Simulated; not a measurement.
# S on V(110): change of the work function, part 2 of 6

Wanted: Δφ(θ) for S/V(110), starting from the longbridge site.

Plane-wave DFT, PBEsol, built-in PAW (the session's first sound run).

So far, work function, upper face (eV): step 2 (the clean slab) 4.75.

### Step 3. Adsorbate added, k-mesh 4×4×1, coverage 0.111 ML

System of this step: V36S (S/V(110)). The cell holds 37 atoms: 36 V and 1 S. Cell: a = 7.846 Å, b = 7.846 Å, c = 26.332 Å, α = 90.0°, β = 90.0°, γ = 70.5°. Vacuum lies along c.

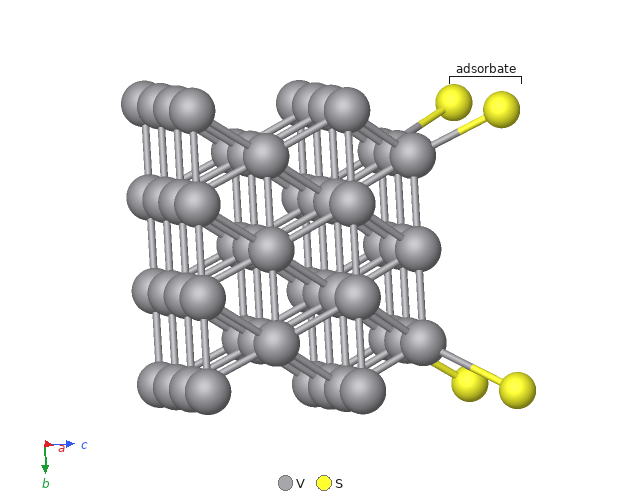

The cell of this step (vanadium grey, sulfur yellow). Some periodic images of atoms are drawn too.

The clean slab as it ended is repeated in the plane and the adsorbate is set on one face; the cell's size fixes the coverage, and the k-mesh shrinks with it to keep the sampling density about even. Adsorbate and upper layers relax, since the dipole depends on the height.

Contents of input.yaml:

```yaml
crystal:
  lattice:
    - [6.4063874376, -4.53, 0.0]
    - [6.4063874376, 4.53, 0.0]
    - [0.0, 0.0, 26.3319305531]
  atoms:
    - { symbol: V, position: [0.0, 0.0, 0.3417903591] }
    - { symbol: V, position: [0.1666666667, 0.1666666667, 0.4228881911] }
    - { symbol: V, position: [0.0, 0.0, 0.5001611754] }
    - { symbol: V, position: [0.1666666667, 0.1666666667, 0.572795131] }
    - { symbol: V, position: [0.0, 0.3333333333, 0.3417903591] }
    - { symbol: V, position: [0.1666666667, 0.5, 0.4228881911] }
    - { symbol: V, position: [0.0, 0.3333333333, 0.5001611754] }
    - { symbol: V, position: [0.1666666667, 0.5, 0.572795131] }
    - { symbol: V, position: [0.0, 0.6666666667, 0.3417903591] }
    - { symbol: V, position: [0.1666666667, 0.8333333333, 0.4228881911] }
    - { symbol: V, position: [0.0, 0.6666666667, 0.5001611754] }
    - { symbol: V, position: [0.1666666667, 0.8333333333, 0.572795131] }
    - { symbol: V, position: [0.3333333333, 0.0, 0.3417903591] }
    - { symbol: V, position: [0.5, 0.1666666667, 0.4228881911] }
    - { symbol: V, position: [0.3333333333, 0.0, 0.5001611754] }
    - { symbol: V, position: [0.5, 0.1666666667, 0.572795131] }
    - { symbol: V, position: [0.3333333333, 0.3333333333, 0.3417903591] }
    - { symbol: V, position: [0.5, 0.5, 0.4228881911] }
    - { symbol: V, position: [0.3333333333, 0.3333333333, 0.5001611754] }
    - { symbol: V, position: [0.5, 0.5, 0.572795131] }
    - { symbol: V, position: [0.3333333333, 0.6666666667, 0.3417903591] }
    - { symbol: V, position: [0.5, 0.8333333333, 0.4228881911] }
    - { symbol: V, position: [0.3333333333, 0.6666666667, 0.5001611754] }
    - { symbol: V, position: [0.5, 0.8333333333, 0.572795131] }
    - { symbol: V, position: [0.6666666667, 0.0, 0.3417903591] }
    - { symbol: V, position: [0.8333333333, 0.1666666667, 0.4228881911] }
    - { symbol: V, position: [0.6666666667, 0.0, 0.5001611754] }
    - { symbol: V, position: [0.8333333333, 0.1666666667, 0.572795131] }
    - { symbol: V, position: [0.6666666667, 0.3333333333, 0.3417903591] }
    - { symbol: V, position: [0.8333333333, 0.5, 0.4228881911] }
    - { symbol: V, position: [0.6666666667, 0.3333333333, 0.5001611754] }
    - { symbol: V, position: [0.8333333333, 0.5, 0.572795131] }
    - { symbol: V, position: [0.6666666667, 0.6666666667, 0.3417903591] }
    - { symbol: V, position: [0.8333333333, 0.8333333333, 0.4228881911] }
    - { symbol: V, position: [0.6666666667, 0.6666666667, 0.5001611754] }
    - { symbol: V, position: [0.8333333333, 0.8333333333, 0.572795131] }
    - { symbol: S, position: [0.0, 0.0, 0.6582096409] }
kpoints:
  mp_grid: { grid: [4, 4, 1] }
hamiltonian:
  xc: pbesol
scf:
  occupations: { method: fermi_dirac, width: 0.1 }
  convergence: { dr2_threshold: 1.0e-08 }
efield:
  axis: 3
  dipole_correction: true
  ramp_position: 0.97
  ramp_width: 0.06
relax:
  f_tol: 0.02
  max_steps: 60
  constraints:
    - { sites: [0, 1, 4, 5, 8, 9, 12, 13, 16, 17, 20, 21, 24, 25, 28, 29, 32, 33] }
output:
  bader: true
  write_potential: true
  write_density: true
  volumetric_format: npy
```

The run is started by

```sh
> dft run input.yaml --threads 4 --pin off --max-ram 12288MiB --backend cpu --events-out ev --progress --plain --runs-dir out
```

Numbers of over 12 decimals in the logs are rounded to 6 here.

Output:

```text
[...]
Crystal: 37 atoms, lattice volume = 1528.354 Å³
Basis set: ecut = 420 eV, 29775 PW (Γ), exchange–correlation on 108×108×360 points (8 copies of the dense FFT grid, shifted against one another)
Bands: 285, of which v1, the nominal top of the filled ones, is band 237 counted from 1 (236 counted from 0)
Symmetry: 4 space group operations
[...]
k-points: 7 of 16
[...]
SCF iter   1: F=—  HF=-104738.444735 eV  |F-HF|=—  |Δ(HF+E_count)|=         —  Δρ=1.58e-2  dr2=5.16e1  ethr=1.77e-3  p=-0.012 e·Å  D=-1.37e-3 V/Å  ΔV_dip=0.04 eV  dr2_dipole=1.86e1  V_vac-E_F(+/−)=4.98/4.95 eV  ⟨swp⟩=11.1  Hψ=9780  notcnv=0  defer=1
[...]
SCF iter  11: F=-104737.909089 eV  HF=-104737.909088 eV  |F-HF|=7.76e-8  |Δ(HF+E_count)|=   1.95e-8  Δρ=3.95e-7  dr2=2.46e-9  ethr=2.11e-12  p=-0.126 e·Å  D=-1.49e-2 V/Å  ΔV_dip=0.39 eV  dr2_dipole=3.00e-13  V_vac-E_F(+/−)=5.28/4.89 eV  ⟨swp⟩=8.7  Hψ=14925  notcnv=0
SCF 1 converged in 11 iterations: F = -104737.909089 eV  dr2 = 2.46e-9
[...]
relax step   1: F+E_penalty+E_count = -104737.90908854 eV  Δ(F+E_penalty+E_count) = +0.000e0 eV  max|allowed force component| = 4.045e0 eV/Å  Δτ_max = 0.0000 Å  (11 SCF iters, accepted)
[...]
iter 1 solved again at ethr=1.61e-4 eV; its pass at ethr=3.10e-3 eV (dr2=7.65e-1 eV) is discarded
[...]
SCF iter  10: F=-104738.833043 eV  HF=-104738.833043 eV  |F-HF|=4.38e-9  |Δ(HF+E_count)|=   6.20e-8  Δρ=3.30e-7  dr2=2.87e-9  ethr=2.11e-12  p=-0.067 e·Å  D=-7.91e-3 V/Å  ΔV_dip=0.21 eV  dr2_dipole=3.99e-11  V_vac-E_F(+/−)=5.09/4.89 eV  ⟨swp⟩=10.1  Hψ=12749  notcnv=0
SCF 2 converged in 10 iterations: F = -104738.833043 eV  dr2 = 2.87e-9
relax step   2: F+E_penalty+E_count = -104738.83304287 eV  Δ(F+E_penalty+E_count) = -9.240e-1 eV  max|allowed force component| = 3.283e0 eV/Å  Δτ_max = 0.1949 Å  (10 SCF iters, accepted)
SCF iter   1: F=—  HF=-104739.501315 eV  |F-HF|=—  |Δ(HF+E_count)|=         —  Δρ=4.63e-3  dr2=9.04e-1  ethr=1.78e-3  p=-0.067 e·Å  D=-7.91e-3 V/Å  ΔV_dip=0.21 eV  dr2_dipole=1.04e-2  V_vac-E_F(+/−)=5.09/4.88 eV  ⟨swp⟩=4.7  Hψ=3793  notcnv=0
[...]
SCF iter  10: F=-104739.420395 eV  HF=-104739.420395 eV  |F-HF|=2.69e-8  |Δ(HF+E_count)|=   8.47e-8  Δρ=4.41e-7  dr2=4.06e-9  ethr=2.11e-12  p=-0.015 e·Å  D=-1.73e-3 V/Å  ΔV_dip=0.05 eV  dr2_dipole=3.80e-12  V_vac-E_F(+/−)=4.93/4.88 eV  ⟨swp⟩=10.7  Hψ=13207  notcnv=0
SCF 3 converged in 10 iterations: F = -104739.420395 eV  dr2 = 4.06e-9
relax step   3: F+E_penalty+E_count = -104739.42039547 eV  Δ(F+E_penalty+E_count) = -5.874e-1 eV  max|allowed force component| = 1.363e0 eV/Å  Δτ_max = 0.1950 Å  (10 SCF iters, accepted)
[...]
relax step   4: F+E_penalty+E_count = -104739.60208122 eV  Δ(F+E_penalty+E_count) = -1.817e-1 eV  max|allowed force component| = 1.332e-1 eV/Å  Δτ_max = 0.1971 Å  (10 SCF iters, accepted)
[...]
relax step   5: F+E_penalty+E_count = -104739.60822401 eV  Δ(F+E_penalty+E_count) = -6.143e-3 eV  max|allowed force component| = 4.447e-2 eV/Å  Δτ_max = 0.0288 Å  (9 SCF iters, accepted)
SCF iter   1: F=—  HF=-104739.611792 eV  |F-HF|=—  |Δ(HF+E_count)|=         —  Δρ=7.30e-4  dr2=3.60e-2  ethr=7.58e-5  p=0.010 e·Å  D=1.20e-3 V/Å  ΔV_dip=-0.03 eV  dr2_dipole=3.48e-3  V_vac-E_F(+/−)=4.85/4.89 eV  ⟨swp⟩=2.0  Hψ=3022  notcnv=0
[...]
SCF iter   8: F=-104739.608878 eV  HF=-104739.608878 eV  |F-HF|=2.63e-8  |Δ(HF+E_count)|=   3.67e-8  Δρ=4.20e-7  dr2=5.28e-9  ethr=2.11e-12  p=0.010 e·Å  D=1.14e-3 V/Å  ΔV_dip=-0.03 eV  dr2_dipole=9.05e-11  V_vac-E_F(+/−)=4.86/4.88 eV  ⟨swp⟩=10.6  Hψ=13454  notcnv=0
SCF 6 converged in 8 iterations: F = -104739.608878 eV  dr2 = 5.28e-9
[...]
relax step   6: F+E_penalty+E_count = -104739.60887820 eV  Δ(F+E_penalty+E_count) = -6.542e-4 eV  max|allowed force component| = 8.337e-3 eV/Å  Δτ_max = 0.0090 Å  (8 SCF iters, accepted)
NSCF: frozen V_eff on 7 k-points
[...]
SCF converged after 8 iterations
Free energy (F): -104739.608878 eV
[...]
Internal energy: -104737.678045 eV  (E = F + TS)
E sigma→0 (E₀):  -104738.643462 eV
Entropy (-TS):   -1.930833 eV (-52.185 meV/atom)
Fermi energy:    2.182651 eV
Dipole field:    D = 0.001143 V/Å  (p = 0.009654 e·Å, saw-weighted, corrected)
Work function:   Φ+ = 4.8549 eV   Φ− = 4.8850 eV
[...]
--- Forces (eV/Å), atoms counted from 1 ---
  atom   1  V      0.00000000     0.00000000     0.80508619
  atom   2  V     -0.05308411     0.00000000    -0.76562461
  atom   3  V      0.00000000     0.00000000    -0.00831609
  atom   4  V      0.00399318     0.00000000     0.00216026
  atom   5  V      0.00187972    -0.02024934     0.80061778
  atom   6  V     -0.02006016     0.02074970    -0.76349167
  atom   7  V     -0.00317242    -0.00076475     0.00402941
  atom   8  V     -0.00458047     0.00169450    -0.00015233
  atom   9  V     -0.00187972     0.02024934     0.80061778
  atom  10  V      0.00000000     0.00300348    -0.79524788
  atom  11  V      0.00317242     0.00076475     0.00402941
  atom  12  V      0.00000000    -0.00706042    -0.00434721
  atom  13  V      0.00187972     0.02024934     0.80061778
  atom  14  V     -0.02006016    -0.02074970    -0.76349167
  atom  15  V     -0.00317242     0.00076475     0.00402941
  atom  16  V     -0.00458047    -0.00169450    -0.00015233
  atom  17  V     -0.02370548     0.00000000     0.78434898
  atom  18  V      0.00000000     0.00000000    -0.99194212
  atom  19  V      0.00495999     0.00000000    -0.00717806
  atom  20  V      0.00000000     0.00000000    -0.00179341
  atom  21  V      0.00000000    -0.01830436     0.80198863
  atom  22  V      0.02006016     0.02074970    -0.76349167
  atom  23  V      0.00000000    -0.00683130    -0.00377517
  atom  24  V      0.00458047     0.00169450    -0.00015233
  atom  25  V     -0.00187972    -0.02024934     0.80061778
  atom  26  V      0.00000000    -0.00300348    -0.79524788
  atom  27  V      0.00317242    -0.00076475     0.00402941
  atom  28  V      0.00000000     0.00706042    -0.00434721
  atom  29  V      0.00000000     0.01830436     0.80198863
  atom  30  V      0.02006016    -0.02074970    -0.76349167
  atom  31  V      0.00000000     0.00683130    -0.00377517
  atom  32  V      0.00458047    -0.00169450    -0.00015233
  atom  33  V      0.02370548     0.00000000     0.78434898
  atom  34  V      0.05308411     0.00000000    -0.76562461
  atom  35  V     -0.00495999     0.00000000    -0.00717806
  atom  36  V     -0.00399318     0.00000000     0.00216026
  atom  37  S      0.00000000     0.00000000     0.00833699
  max |Σ_I F_I| component: 3.42e-5 eV/Å
--- Band table (eV; the first three rows and the last of 7) ---
  k-point 0: bands = [... 233 lower, 2.0917, 2.1906, 2.1962, 2.2197, 2.2269, 2.2463, 2.2980, 2.4032, ... 44 higher]
  k-point 1: bands = [... 233 lower, 2.0105, 2.0511, 2.1398, 2.1773, 2.2518, 2.3040, 2.3330, 2.3485, ... 44 higher]
  k-point 2: bands = [... 233 lower, 2.0172, 2.0417, 2.0429, 2.1873, 2.1944, 2.2188, 2.2217, 2.2408, ... 44 higher]
  k-point 6: bands = [... 233 lower, 2.0242, 2.0328, 2.0353, 2.0418, 2.0605, 2.1379, 2.1383, 2.1662, ... 44 higher]
--- Relaxed structure (6 steps of the walk, 6 accepted, 0 SCFs on fresh bases) ---
  F+E_penalty+E_count = -104739.60887820 eV   max|allowed force component| = 8.337e-3 eV/Å
  atoms:
    - { symbol: V, position: [0.0, 0.0, 0.341790] }
    - { symbol: V, position: [0.1666666667, 0.1666666667, 0.422888] }
    - { symbol: V, position: [0.0, 0.0, 0.499986] }
    - { symbol: V, position: [0.163654, 0.163654, 0.575844] }
    - { symbol: V, position: [0.0, 0.333333, 0.341790] }
    - { symbol: V, position: [0.1666666667, 0.5, 0.422888] }
    - { symbol: V, position: [0.000402279, 0.332830, 0.500801] }
    - { symbol: V, position: [0.169260, 0.498607, 0.572364] }
    - { symbol: V, position: [-5.551115123125783e-17, 0.666667, 0.341790] }
    - { symbol: V, position: [0.166667, 0.833333, 0.422888] }
    - { symbol: V, position: [-0.000402279, 0.667170, 0.500801] }
    - { symbol: V, position: [0.175944, 0.824056, 0.573866] }
    - { symbol: V, position: [0.333333, 0.0, 0.341790] }
    - { symbol: V, position: [0.5, 0.1666666667, 0.422888] }
    - { symbol: V, position: [0.332830, 0.000402279, 0.500801] }
    - { symbol: V, position: [0.498607, 0.169260, 0.572364] }
    - { symbol: V, position: [0.333333, 0.333333, 0.341790] }
    - { symbol: V, position: [0.500000, 0.500000, 0.422888] }
    - { symbol: V, position: [0.332794, 0.332794, 0.500127] }
    - { symbol: V, position: [0.500000, 0.500000, 0.572438] }
    - { symbol: V, position: [0.333333, 0.666667, 0.341790] }
    - { symbol: V, position: [0.5, 0.833333, 0.422888] }
    - { symbol: V, position: [0.335656, 0.664344, 0.498731] }
    - { symbol: V, position: [0.501393, 0.830740, 0.572364] }
    - { symbol: V, position: [0.666667, -5.551115123125783e-17, 0.341790] }
    - { symbol: V, position: [0.833333, 0.166667, 0.422888] }
    - { symbol: V, position: [0.667170, -0.000402279, 0.500801] }
    - { symbol: V, position: [0.824056, 0.175944, 0.573866] }
    - { symbol: V, position: [0.666667, 0.333333, 0.341790] }
    - { symbol: V, position: [0.833333, 0.5, 0.422888] }
    - { symbol: V, position: [0.664344, 0.335656, 0.498731] }
    - { symbol: V, position: [0.830740, 0.501393, 0.572364] }
    - { symbol: V, position: [0.666667, 0.666667, 0.341790] }
    - { symbol: V, position: [0.833333, 0.833333, 0.422888] }
    - { symbol: V, position: [0.667206, 0.667206, 0.500127] }
    - { symbol: V, position: [0.836346, 0.836346, 0.575844] }
    - { symbol: S, position: [0.0, 0.0, 0.634584] }
--- Bader charges: 37 sites ---
  site symbol  charge [e]  shift [e]
     0      V     -0.0850     0.0001
     1      V      0.0880     0.0002
     2      V      0.1122     0.0001
     3      V      0.1638     0.0005
     4      V     -0.0890     0.0000
     5      V      0.0874     0.0001
     6      V      0.0956     0.0002
     7      V     -0.1012     0.0000
     8      V     -0.0890     0.0000
     9      V      0.0818     0.0000
    10      V      0.0956     0.0002
    11      V      0.1896     0.0007
    12      V     -0.0890     0.0000
    13      V      0.0873     0.0001
    14      V      0.0955     0.0002
    15      V     -0.1012     0.0000
    16      V     -0.0879     0.0000
    17      V      0.0708     0.0001
    18      V      0.0735     0.0004
    19      V     -0.0696     0.0001
    20      V     -0.0838     0.0001
    21      V      0.0874     0.0001
    22      V      0.0774     0.0000
    23      V     -0.1012     0.0000
    24      V     -0.0890     0.0000
    25      V      0.0818     0.0000
    26      V      0.0955     0.0002
    27      V      0.1895     0.0007
    28      V     -0.0838     0.0001
    29      V      0.0873     0.0001
    30      V      0.0774     0.0000
    31      V     -0.1012     0.0000
    32      V     -0.0879     0.0000
    33      V      0.0879     0.0002
    34      V      0.0735     0.0004
    35      V      0.1638     0.0005
    36      S     -1.0039     0.0010
  estimated error of the sums over rays = 8.2e-4 e
```

Wall time 17 min (4 threads of Arm Neoverse V1, shared host); peak memory 8 GiB; 69 min of CPU time.

Step by step:

| step | energy less that of the first step (eV) | largest force component (eV/Å) |
| --- | --- | --- |
| 1 | 0.0000 | 4.0446 |
| 2 | -0.9240 | 3.2829 |
| 3 | -1.5113 | 1.3627 |
| 4 | -1.6930 | 0.1332 |
| 5 | -1.6991 | 0.0445 |
| 6 | -1.6998 | 0.0083 |

The run keeps the 4 symmetry operations that it works with, so distortions that break them were not tested.

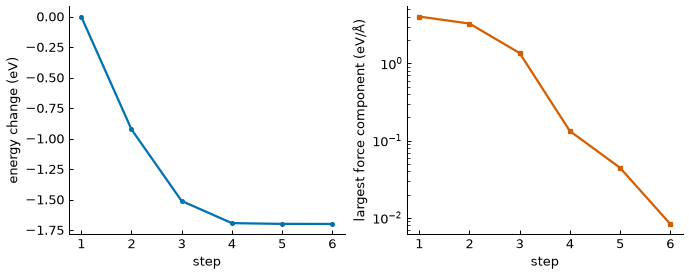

Energy and largest force along the relaxation.

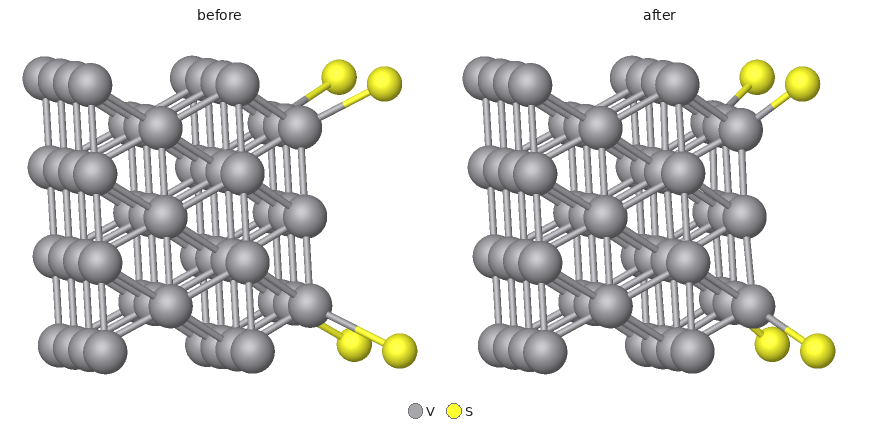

Before and after, at one scale.

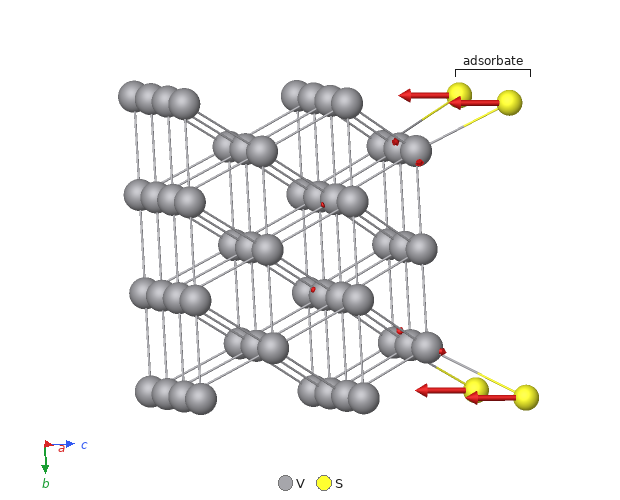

Displacements in the relaxation, exaggerated; the longest in the cell stands for 0.62 Å. Some periodic images of atoms are drawn too.

The atoms that moved most (Å):

| atom | dx | dy | dz | length |
| --- | --- | --- | --- | --- |
| S37 | 0.000 | 0.000 | -0.622 | 0.622 |
| V4 | -0.039 | 0.000 | 0.080 | 0.089 |
| V36 | 0.039 | 0.000 | 0.080 | 0.089 |
| V28 | 0.000 | 0.084 | 0.028 | 0.089 |
| V12 | 0.000 | -0.084 | 0.028 | 0.089 |
| V31 | 0.000 | 0.021 | -0.038 | 0.043 |
| V23 | 0.000 | -0.021 | -0.038 | 0.043 |
| V32 | -0.008 | 0.018 | -0.011 | 0.023 |

The relaxed structure:

```
V S
1.0
     6.40639   -4.53000    0.00000
     6.40639    4.53000    0.00000
     0.00000    0.00000   26.33193
V S
36 1
Direct
  0.00000 0.00000 0.34179
  0.16667 0.16667 0.42289
  0.00000 0.00000 0.49999
  0.16365 0.16365 0.57584
  0.00000 0.33333 0.34179
  0.16667 0.50000 0.42289
  0.00040 0.33283 0.50080
  0.16926 0.49861 0.57236
  0.00000 0.66667 0.34179
  0.16667 0.83333 0.42289
  0.99960 0.66717 0.50080
  0.17594 0.82406 0.57387
  0.33333 0.00000 0.34179
  0.50000 0.16667 0.42289
  0.33283 0.00040 0.50080
  0.49861 0.16926 0.57236
  0.33333 0.33333 0.34179
  0.50000 0.50000 0.42289
  0.33279 0.33279 0.50013
  0.50000 0.50000 0.57244
  0.33333 0.66667 0.34179
  0.50000 0.83333 0.42289
  0.33566 0.66434 0.49873
  0.50139 0.83074 0.57236
  0.66667 0.00000 0.34179
  0.83333 0.16667 0.42289
  0.66717 0.99960 0.50080
  0.82406 0.17594 0.57387
  0.66667 0.33333 0.34179
  0.83333 0.50000 0.42289
  0.66434 0.33566 0.49873
  0.83074 0.50139 0.57236
  0.66667 0.66667 0.34179
  0.83333 0.83333 0.42289
  0.66721 0.66721 0.50013
  0.83635 0.83635 0.57584
  0.00000 0.00000 0.63458
```

Numbers from this step:

```yaml
energy_at_zero_smearing: -104738.6435 eV
work_function_upper_face: 4.855 eV
work_function_lower_face: 4.885 eV
dipole_along_the_normal: 0.009654 e·Å
step_between_the_vacuum_levels: -0.03009 eV
```

Running mean over 2.135 Å of the planar mean; the ramp of the sawtooth is left out. The electron's electrostatic potential energy less the Fermi level by z:

| z (Å) | electron's electrostatic potential energy less the Fermi level (eV) |
| --- | --- |
| 4 | 4.88 |
| 5 | 4.87 |
| 6 | 4.76 |
| 7 | 3.61 |
| 8 | -2.92 |
| 9 | -7.79 |
| 10 | -7.67 |
| 11 | -7.70 |
| 12 | -8.37 |
| 13 | -7.99 |
| 14 | -9.11 |
| 15 | -8.36 |
| 16 | -4.54 |
| 17 | 2.18 |
| 18 | 4.27 |
| 19 | 4.82 |
| 20 | 4.85 |
| 21 | 4.85 |
| 22 | 4.85 |
| 23 | 4.85 |

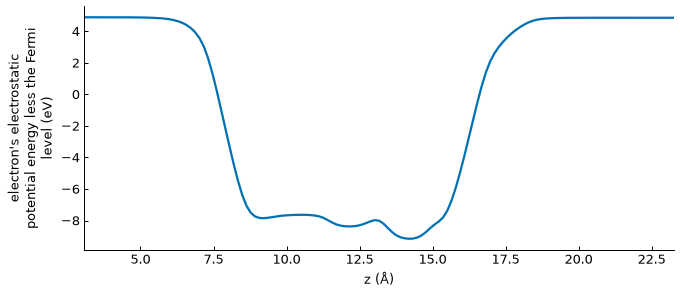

Electron's electrostatic potential energy less the Fermi level, plotted against z.

The relaxation took 6 steps and lowered the energy by 1.7 eV; the largest force on the free atoms ends at 0.0083 eV/Å.

The covered face has 4.85 eV, +0.10 eV against the clean one; the bare back face has moved by -0.01 eV, a measure of how thin the slab is.

(Part 2 of 6 ends here.)

[Logs are printed without paths, hosts, clocks, repeated set-up lines and the standing remarks that a program may print on its own settings, such as how far it seeks lower states.]

[Hosts, paths, dates, database ids (printed as entryN), source tags and the programs' standing remarks are cut or masked in the printed files.]

[Maps of the electrostatic potential energy from the program leave out the sawtooth potential of an applied field or a dipole correction, so their vacuum need not be flat; planar profiles and work functions include it.]
